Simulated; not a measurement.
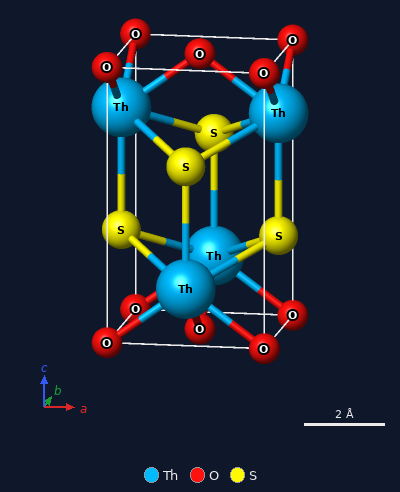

Fig. 1: The structure as given in the input (ball-and-stick view of the cell of the calculation, seen slightly off an axis).

## ThSO: single-point calculation

ThSO (P4/nmm, 6 atoms in the cell), computed with DFT PBEsol, scalar-relativistic, plane waves, PAW, no spin polarisation.

Figures and captions count atoms from 1; the log counts them from 0 in places.

**Input file**
```yaml
crystal:
  lattice:
    - [4.0407173855, 0.0, 0.0]
    - [0.0, 4.0407173855, 0.0]
    - [0.0, 0.0, 7.1238535706]
  atoms:
    - { symbol: Th, position: [0.5, 0.0, 0.2058] }
    - { symbol: Th, position: [0.0, 0.5, 0.7942] }
    - { symbol: O, position: [0.0, 0.0, 0.0] }
    - { symbol: O, position: [0.5, 0.5, 0.0] }
    - { symbol: S, position: [0.5, 0.0, 0.6497] }
    - { symbol: S, position: [0.0, 0.5, 0.3503] }
basis:
  ecutwfc: 420
  ecutrho_ratio: 4
kpoints:
  mp_grid: { grid: [6, 6, 4] }
hamiltonian:
  xc: pbesol
scf:
  occupations: { method: gaussian, width: 0.05 }
output:
  forces: true
  stress: true
  eigenvalues: true
```

Run on 4 threads of Arm Neoverse V1, 24 GiB of memory available, shared host.

Launched with:
```bash
dft run input.yaml --threads 4 --pin off --max-ram 8192MiB --backend cpu --events-out ev --progress --plain --runs-dir out
```

**Log**
```
Engine: dft, aarch64-unknown-linux-gnu
Pseudopotentials: kind: paw
Pseudopotential: Th, paw, valence charge 12, recommended cutoff 420 eV (normal), Th.paw
Pseudopotential: O, paw, valence charge 6, recommended cutoff 420 eV (normal), O.paw
Pseudopotential: S, paw, valence charge 6, recommended cutoff 420 eV (normal), S.paw
Functional definition: PBEsol
  exchange = pbesol_x
  correlation = pbesol_c
Crystal: 6 atoms, lattice volume = 116.314 Å³
Basis set: ecut = 420 eV, 2311 PW (Γ), exchange–correlation on 60×60×96 points (8 copies of the dense FFT grid, shifted against one another)
Bands: 30, of which v1, the nominal top of the filled ones, is band 24 counted from 1 (23 counted from 0)
Symmetry: 16 space group operations
Space group: P4/nmm (ITA 129), of the structure as read, at distance tolerance 4.9e-5 Å
k-points: 30 of 144
Non-local potential: Th, projectors of the file, l = 0: 3, l = 1: 2, l = 2: 2, l = 3: 3
Non-local potential: O, projectors of the file, l = 0: 2, l = 1: 2, l = 2: 1
Non-local potential: S, projectors of the file, l = 0: 2, l = 1: 2, l = 2: 2
PAW form: soft (Blöchl's): semilocal exchange-correlation on the pseudo side does not see the compensation charge
PAW frozen core: Th, regenerated for the run's functional, and the local potential with it (the file was generated under x = pbe(κ = 0.804, μ = 0.2195149727645171), c = pbe(β = 0.06672455060314922))
PAW frozen core: O, regenerated for the run's functional, and the local potential with it (the file was generated under x = pbe(κ = 0.804, μ = 0.2195149727645171), c = pbe(β = 0.06672455060314922))
PAW frozen core: S, regenerated for the run's functional, and the local potential with it (the file was generated under x = pbe(κ = 0.804, μ = 0.2195149727645171), c = pbe(β = 0.06672455060314922))
PAW one-centre angular grid: Th, 590 points (default); XC on 64 Gauss nodes
PAW one-centre angular grid: O, 110 points (default); XC on 64 Gauss nodes
PAW one-centre angular grid: S, 110 points (default); XC on 64 Gauss nodes
Initial density: superposition of atomic densities (neutral atoms: chi_scale 0, normalization atom), corrected by the library's trained network
Initial wavefunctions: pseudopotential atomic-orbital guess
Functional: x = pbesol(κ = 0.804, μ = 0.12345679012345678), c = pbesol(β = 0.046)
SCF iter   1: F=—  HF=-29016.535461 eV  |F-HF|=—  |Δ(HF+E_count)|=         —  Δρ=1.16e-2  dr2=1.44e-1  ethr=1.77e-3  ⟨swp⟩=5.1  Hψ=3976  notcnv=0
preconditioner: auto → Resta (q_TF=auto, 2.354 Å⁻¹)  ε∞=5.1  [insulator: Δε(μ)=0.716 eV  Ē_g=11.268 eV  σ=0.050 eV  W_gap=1.00  n_scr=28 (ndim 8)  ℏωp=22.8 eV  f_vac=0.000  D(μ)=0.00/eV (n_scr^D=0)  ε∞_Penn≈5.1]
SCF iter   2: F=—  HF=-29016.513601 eV  |F-HF|=—  |Δ(HF+E_count)|=   2.19e-2  Δρ=4.56e-3  dr2=2.35e-2  ethr=3.00e-4  ⟨swp⟩=3.1  Hψ=1959  notcnv=0  defer=50
SCF iter   3: F=—  HF=-29016.511181 eV  |F-HF|=—  |Δ(HF+E_count)|=   2.42e-3  Δρ=1.95e-3  dr2=2.71e-3  ethr=4.89e-5  ⟨swp⟩=2.0  Hψ=1298  notcnv=0  defer=50
SCF iter   4: F=—  HF=-29016.511907 eV  |F-HF|=—  |Δ(HF+E_count)|=   7.26e-4  Δρ=6.32e-4  dr2=2.96e-4  ethr=5.65e-6  ⟨swp⟩=2.6  Hψ=1544  notcnv=0  defer=50
SCF iter   5: F=—  HF=-29016.512033 eV  |F-HF|=—  |Δ(HF+E_count)|=   1.26e-4  Δρ=1.00e-4  dr2=9.67e-6  ethr=6.16e-7  ⟨swp⟩=2.9  Hψ=1538  notcnv=0  defer=50
SCF iter   6: F=—  HF=-29016.512060 eV  |F-HF|=—  |Δ(HF+E_count)|=   2.68e-5  Δρ=1.52e-5  dr2=2.97e-7  ethr=2.01e-8  ⟨swp⟩=2.4  Hψ=1587  notcnv=0  defer=50
SCF iter   7: F=-29016.512060 eV  HF=-29016.512060 eV  |F-HF|=4.93e-9  |Δ(HF+E_count)|=   1.65e-7  Δρ=2.71e-6  dr2=1.11e-8  ethr=2.08e-10  ⟨swp⟩=11.8  Hψ=4441  notcnv=0
SCF 1 converged in 7 iterations: F = -29016.512060 eV  dr2 = 1.11e-8
  greatest PAW one-centre occupation: 0.980 electrons in one spin orbital (limit 2), on the Th atom at site 1 (counted from 0), in its partial waves of l = 0
SCF converged after 7 iterations
Free energy (F): -29016.512060 eV
Harris-Foulkes:  -29016.512060 eV  (|F-HF|=4.93e-9)
Internal energy: -29016.512060 eV  (E = F + TS)
E sigma→0 (E₀):  -29016.512060 eV
Fermi energy:    11.245635 eV
--- Per-component energies (eV) ---
  E_band       = -11.998888
  E_kinetic    = 1005.483679
  E_local      = -1844.133219  (includes V_loc(G=0)·N_el)
  E_nonlocal   = 469.657833
  E_hartree    = 624.337800
  E_xc         = -1110.022343
  E_vxc        = -717.184551  (∫ρ·V_xc dr)
  E_paw        = -25218.574594  (= ΣΔE_a)
  E_vpaw       = -174.504359  (= ΣTr[D̂ρ^β])
  E_aug_tail   = 0.004796  (compensation charges beyond the density's cutoff)
  E_ewald      = -2943.735143
  E_core_change = 0.469132  (= ΣΔE_core)
  E_smearing   = -0.000000  (= −TS)
  E_closure    = -0.000000  (closes the sum)
  Σ components = -29016.512060   (vs F -29016.512060, Δ=0.00e0)
--- Forces (eV/Å), atoms counted from 1 ---
  atom   1  Th     0.00000000     0.00000000    -2.00029300
  atom   2  Th     0.00000000     0.00000000     2.00029300
  atom   3  O      0.00000000     0.00000000     0.00000000
  atom   4  O      0.00000000     0.00000000    -0.00000000
  atom   5  S      0.00000000     0.00000000    -0.48317929
  atom   6  S      0.00000000     0.00000000     0.48317929
  max |Σ_I F_I| component: 0.00e0 eV/Å
--- Stress (GPa, compression-positive) ---
      -13.478987       0.000000       0.000000
        0.000000     -13.478987       0.000000
        0.000000       0.000000     -16.250180
  P = ⅓ Tr σ = -14.4027 GPa (-144.027 kbar)
--- Band table (eV; the first three rows and the last of 30) ---
  k-point 0: bands = ["-28.0395", "-27.9985", "-8.2712", "-6.1448", "-5.8740", "-5.8740", "-5.7125", "-5.6474", "-5.6474", "-4.2991", "-0.6164", "-0.4333", "6.5842", "6.7322", "6.7596", "6.7596", "7.9367", "8.2929", "8.2929", "8.9998", "8.9998", "10.5350", "10.5350", "10.8242", "11.6670", "12.8445", "13.6081", "13.6773", "13.6773", "13.8938"]
  k-point 1: bands = ["-28.0388", "-27.9992", "-8.2590", "-6.1447", "-5.8675", "-5.8675", "-5.8132", "-5.6544", "-5.6544", "-4.1574", "-0.7646", "-0.3344", "6.3624", "6.7240", "6.7920", "6.7920", "8.1170", "8.1170", "8.3445", "9.3009", "9.3009", "10.3189", "10.3436", "10.3436", "11.8410", "12.6780", "13.6345", "13.7306", "13.7306", "13.8255"]
  k-point 2: bands = ["-28.0380", "-28.0000", "-8.2466", "-6.1447", "-5.9017", "-5.8607", "-5.8607", "-5.6618", "-5.6618", "-4.0250", "-0.8749", "-0.2761", "6.1868", "6.7154", "6.8279", "6.8279", "7.9851", "7.9851", "8.9599", "9.6047", "9.7446", "9.7446", "9.9617", "9.9617", "12.2349", "12.2902", "13.7009", "13.7249", "13.7944", "13.7944"]
  k-point 29: bands = ["-27.9787", "-27.9787", "-8.1562", "-8.1562", "-6.1374", "-6.1374", "-5.9101", "-5.9101", "-3.9986", "-3.9986", "-0.4925", "-0.4925", "6.1602", "6.1602", "7.5086", "7.5086", "8.3143", "8.3143", "8.7182", "8.7182", "9.4890", "9.4890", "9.7972", "9.7972", "13.6022", "13.6022", "13.6052", "13.6052", "13.8088", "13.8088"]
```

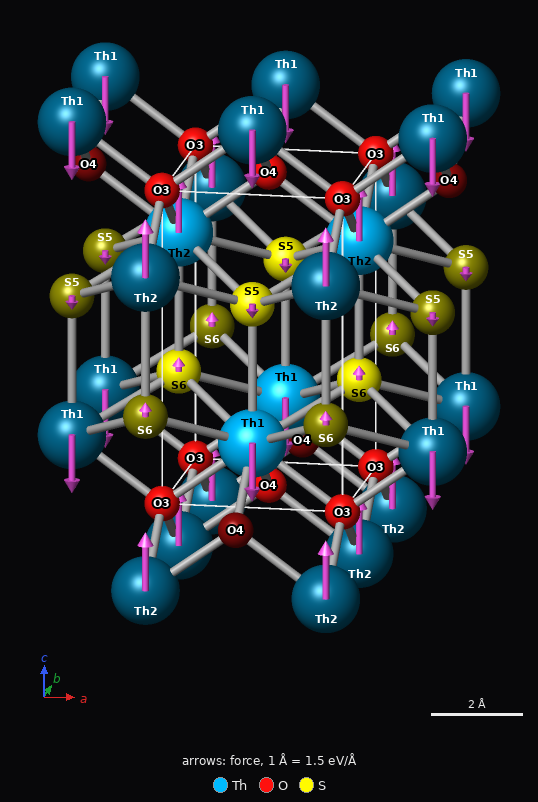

Fig. 2: Forces on the atoms as pink arrows (ball-and-stick view of the cell of the calculation, seen slightly off an axis; neighbours outside the cell are drawn fainter; atoms are numbered from 1 in the order of the input). The largest act on Th1, Th2 (2.00 eV/Å). The geometry is not a stationary point of this energy.

**Results in brief**

```csv
quantity,value
outcome,converged
space group (tolerance 0.01 Å),P4/nmm (129)
electrons treated,48
free energy,−29016.5121 eV
Fermi energy,11.246 eV
gap on the k-point mesh,0.84 eV
pressure,−14.40 GPa
largest force (length of the vector),2.000 eV/Å
wall time,2.2 s (CPU time 8.1 s)
peak memory,0.48 GiB
```

Spin–orbit coupling is left out, which matters for Th. The cell is under a tension of 14.4 GPa at this level, so it is not at its equilibrium volume.
